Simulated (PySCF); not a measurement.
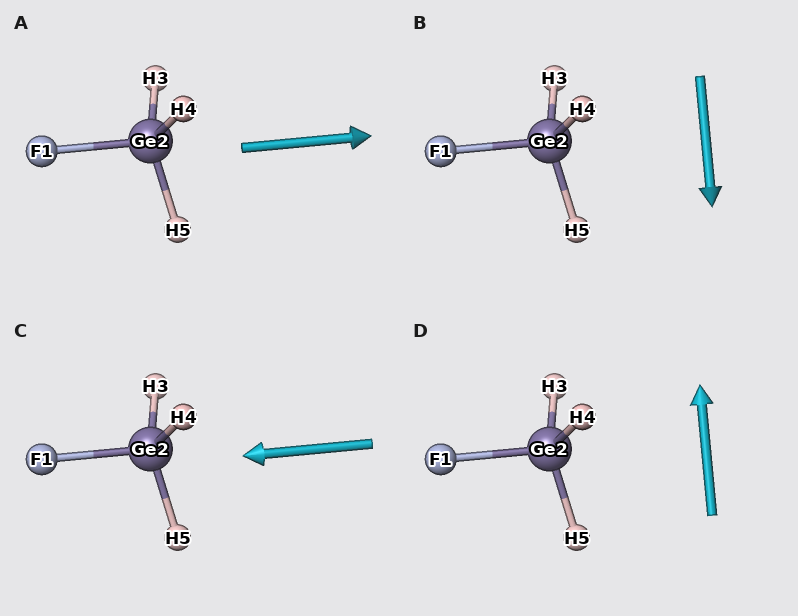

The same molecule four times, each with an arrow. Computed geometry: GFN2-xTB optimisation. No frequency run is at hand to confirm it as a minimum. Method: PBE0/pcSseg-1, gas phase (PySCF 2.14.0).

Question: Which arrow points along the dipole moment, from the negative to the positive end?

Answer: A. The dipole moment is 2.40 D; it points from the side of F1 to the side of H3, H4, H5 (the outermost atoms at the two ends).

The geometry is semi-empirical. Around Ge such bond lengths and angles can be off by a tenth of an ångström or more and by several degrees, and values that hang on the shape move with them.

Time and hardware: the PBE0/pcSseg-1 NMR shielding run behind this (5 atoms in its input) took 3.9 s of wall time on one thread (processor not recorded).
